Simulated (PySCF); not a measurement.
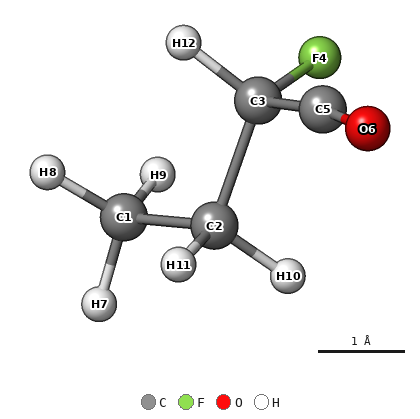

*The structure as given in the input (ball-and-stick view, seen at a tilt; atoms are numbered from 1 in the order of the input).*

Bond lengths as drawn: C–C 1.41 to 1.58 Å, C–F 1.35 Å, C–H 1.09 to 1.11 Å and C–O 1.12 Å.

## Run report: C$_{4}$H$_{6}$FO (charge +1), excited-state calculation

C$_{4}$H$_{6}$FO, charge +1, computed with TDDFT PBE0/def2-SVPD, vertical, gas phase, core orbitals frozen in the response (PySCF 2.14.0).

The geometry comes from this level: GFN2-xTB.

The program's output
```
coarse grid: 10240 points
cycle   1  E = -329.9530926981  dE =  1.203e+00  |g| = 8.480e-01  |ddm| = 4.354e+00
cycle   2  E = -329.4188685975  dE =  5.342e-01  |g| = 1.921e+00  |ddm| = 3.454e+00
cycle   3  E = -330.1050841672  dE = -6.862e-01  |g| = 2.349e-01  |ddm| = 1.911e+00
cycle   4  E = -330.1159375987  dE = -1.085e-02  |g| = 8.549e-02  |ddm| = 4.403e-01
cycle   5  E = -330.1172419862  dE = -1.304e-03  |g| = 2.043e-02  |ddm| = 8.820e-02
cycle   6  E = -330.1173113984  dE = -6.941e-05  |g| = 5.293e-03  |ddm| = 3.249e-02
cycle   7  E = -330.1173165904  dE = -5.192e-06  |g| = 1.361e-03  |ddm| = 7.041e-03
final grid: 99880 points
cycle   8  E = -330.1702301355  dE = -9.965e-06  |g| = 1.432e-02  |ddm| = 9.393e-02
cycle   9  E = -330.1700959323  dE =  1.342e-04  |g| = 3.012e-02  |ddm| = 3.762e-02
cycle  10  E = -330.1702705921  dE = -1.747e-04  |g| = 3.299e-03  |ddm| = 2.449e-02
cycle  11  E = -330.1702729745  dE = -2.382e-06  |g| = 3.152e-04  |ddm| = 4.180e-03
cycle  12  E = -330.1702729935  dE = -1.899e-08  |g| = 1.191e-04  |ddm| = 6.124e-04
cycle  13  E = -330.1702729958  dE = -2.327e-09  |g| = 4.146e-05  |ddm| = 1.565e-04
cycle  14  E = -330.1702729961  dE = -3.513e-10  |g| = 9.515e-06  |ddm| = 8.521e-05
```

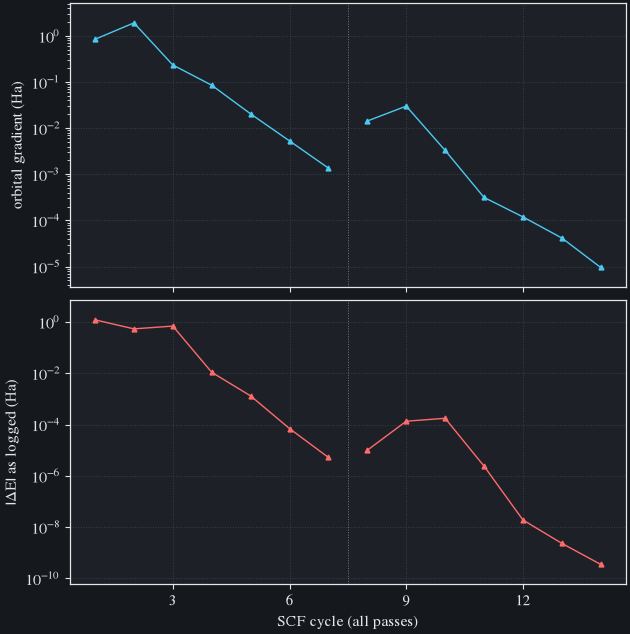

*Convergence of the self-consistent field: orbital gradient and size of the energy change against the SCF cycle. The dotted line marks the change from a coarse to the final integration grid.*

The first 7 cycles use a coarse grid, the final grid takes over at cycle 8, and the field converges after 14 cycles in all.

```
converged SCF energy = -330.1702729961

Static polarisability (au): isotropic 48.758, principal 37.858 42.236 66.179

Singlet excitations
state   eV       nm        f      main configurations
  1   5.0126    247.3   0.00533   H-1->L 0.92
  2   5.1204    242.1   0.00774   H->L 0.98
  3   5.7046    217.3   0.00003   H->L+1 0.98
  4   5.7323    216.3   0.00041   H-2->L 0.77, H-1->L+1 0.21
  5   6.0004    206.6   0.05369   H-1->L+1 0.67, H-2->L 0.19, H-2->L+1 0.08
  6   6.2695    197.8   0.00788   H-3->L 0.85

Triplet excitations (Tamm-Dancoff, eV): 4.7897 5.0294
```

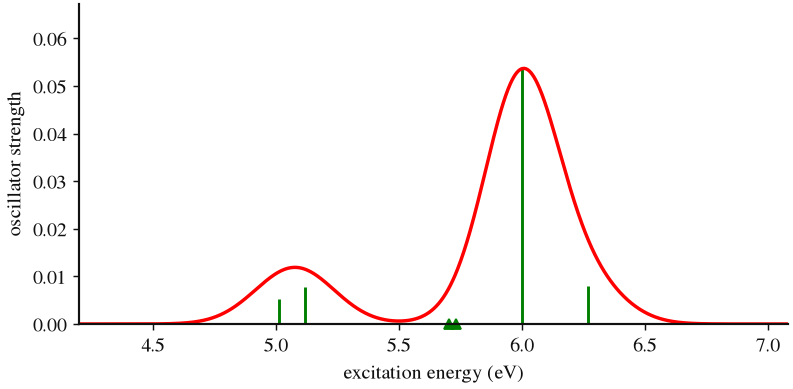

*Computed excitations as sticks (degenerate states added up, dark ones marked on the axis), with a Gaussian envelope of 0.35 eV full width at half maximum, scaled to the tallest.*

Of the 6 states the lowest lies at 5.01 eV (f = 0.005); the strongest line is at 6.00 eV, or 207 nm (f = 0.054).

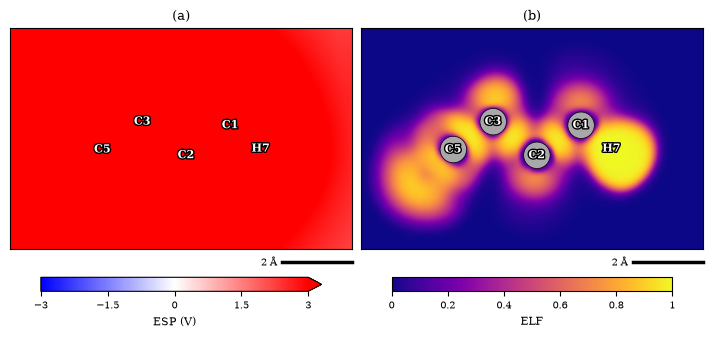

*(a) electrostatic potential; (b) ELF on the plane of atoms C2, C1 and H7. Grey discs, where drawn, cover atomic cores.*

Atoms in the plane: C and H. C–C (1.41 Å): the ELF peaks at about 0.95 between the atoms (a shared electron pair). C–H (1.09 Å): the ELF climbs to about 1 towards the hydrogen, as it does in any bond to H; a covalent bond by its length. C–C (1.52 Å): the ELF peaks at about 0.95 between the atoms, which marks localised, shared-pair bonding. The potential has no marked negative region in this plane.

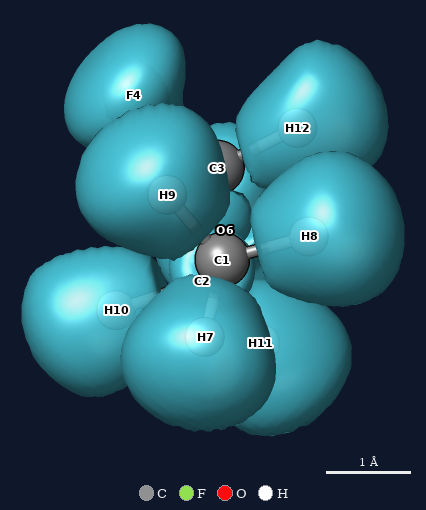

*Isosurface of the ELF at 0.75 (cyan), seen at an oblique angle. Only the valence region is drawn (cores and ρ < 0.01 e/Å³ removed).*

Values along the shortest contacts: C–O (1.12 Å): the ELF peaks at about 0.85 between the atoms; a multiple bond by its length, whose ELF region spreads away from the axis.

This output came from the following input.

The input
```
{"job": {"kind": "uv", "xc": "PBE0", "basis": "def2-SVPD", "nstates": 6, "ntriplets": 2}, "charge": 1, "multiplicity": 1}
C     -1.560368    -0.016785     0.111979
C     -0.202581    -0.220819    -0.541032
C      0.903375     0.306772     0.449112
F      0.848075     1.655144     0.559541
C      2.138620    -0.154051    -0.061124
O      3.027240    -0.616609    -0.552474
H     -2.325307    -0.304036    -0.607581
H     -1.681971    -0.634709     0.998207
H     -1.717597     1.025626     0.376975
H     -0.130063     0.355717    -1.464502
H     -0.033089    -1.276642    -0.756057
H      0.734865    -0.120295     1.460927
```

The first line tells a small driver script what to run in PySCF; the rest is the geometry in Å.

Run as:
```bash
OMP_NUM_THREADS=1 python <driver script> task.json out
```

Summary

```tsv
quantity	value
outcome	converged
total energy	−330.170273 hartree
HOMO	−15.11 eV
LUMO	−8.94 eV
mean polarisability	48.76 a.u.
lowest singlet excitation	5.01 eV
hardware	1 CPU thread, shared host
wall time	18 s
peak memory	0.72 GiB
```

Hardware used: one thread of Arm Neoverse V2. The machine was shared with other jobs.
